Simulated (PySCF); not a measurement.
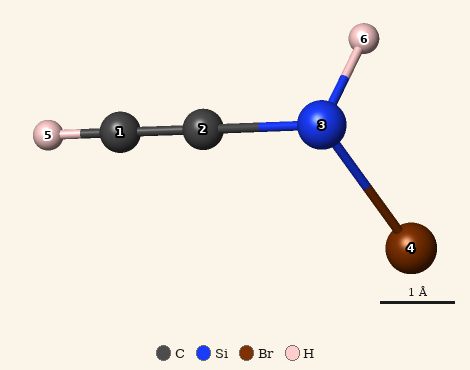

*The structure as given in the input (ball-and-stick view, seen at a tilt; atoms are numbered from 1 in the order of the input).*

Bond lengths as drawn: Br–Si 2.42 Å, C–C 1.23 Å, C–H 1.07 Å, C–Si 1.90 Å and H–Si 1.54 Å.

## NMR shielding calculation, with input and output: C$_{2}$H$_{2}$BrSi (charge −1)

The run: NMR shielding calculation of C$_{2}$H$_{2}$BrSi, charge −1. Method and program: GIAO PBE0/pcSseg-1 NMR shielding, non-relativistic, IEF-PCM tetrahydrofuran (PySCF 2.14.0).

The run did not end well. The geometry comes from this level: PBE0-D3(BJ)/def2-SVP.

**Input file**
```
{"job": {"kind": "nmr", "xc": "PBE0", "basis": "pcSseg-1", "solvent": "tetrahydrofuran", "scf": {"max_cycle": 5}, "pop": false}, "charge": -1, "multiplicity": 1}
C      1.733049     0.076405    -0.180804
C      0.555985    -0.026205     0.146777
Si    -1.168289    -0.163353     0.928313
Br    -2.327751     1.362332    -0.544756
H      2.757894     0.169550    -0.487741
H     -1.547764    -1.416738     0.116636
```

The first line tells a small driver script what to run in PySCF; the rest is the geometry in Å.

Machine: 1 CPU thread, shared host.

Command:
```bash
OMP_NUM_THREADS=1 python <driver script> task.json out
```

**Log**
```
final grid: 58160 points
cycle   1  E = -2940.2901842706  dE = -1.200e+00  |g| = 7.343e-01  |ddm| = 2.515e+00
cycle   2  E = -2940.2957874294  dE = -5.603e-03  |g| = 4.350e-01  |ddm| = 8.847e-01
cycle   3  E = -2940.3230764442  dE = -2.729e-02  |g| = 2.298e-01  |ddm| = 5.119e-01
cycle   4  E = -2940.3352576089  dE = -1.218e-02  |g| = 7.729e-02  |ddm| = 1.987e-01
cycle   5  E = -2940.3367354777  dE = -1.478e-03  |g| = 1.304e-02  |ddm| = 7.021e-02
SCF not converged, last energy = -2940.3367354777
```

**Outcome**

- outcome: not converged
- total energy: −2940.336735 hartree
- HOMO: −4.66 eV
- LUMO: 0.30 eV
- wall time: 1.7 s
- peak memory: 0.47 GiB

**Diagnosis**

Some settings of this run were drawn to be unusual or wrong. The run did not converge. At least one of its steps failed, so the values that rest on that step are not results. Spin–orbit coupling is left out, which matters for the heavy atoms.

Hardware used: one thread of Arm Neoverse V1. The machine was shared with other jobs.
